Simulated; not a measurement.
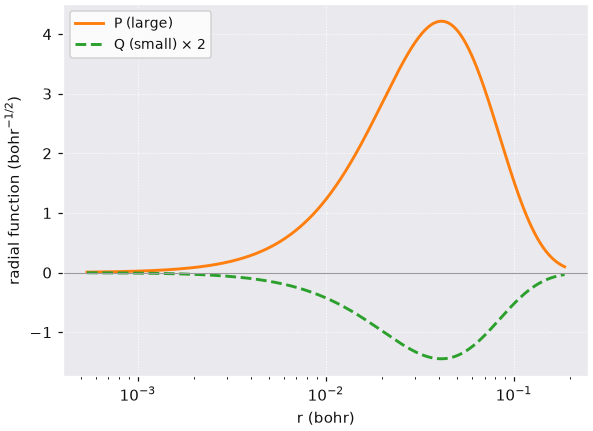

System: the neptunium ion Np⁹⁰⁺, configuration [He] 2s1. Computed with the in-house radial solver: Dirac Kohn-Sham, PBE, spin-unpolarised, spherical densities, finite nucleus.

The plot shows the large and small radial components of the 2p3/2 spinor.

Read the plot.

Answer. The spinor has κ = −2: the large component has l = 1 and 0 radial nodes, the small one has l = 2. The small component carries 2.9 % of the norm; ⟨r⟩ = 0.0523 bohr and the eigenvalue is −28.84 keV.

Time and hardware: the run behind this took 0.05 s of wall time on one thread (processor not recorded).
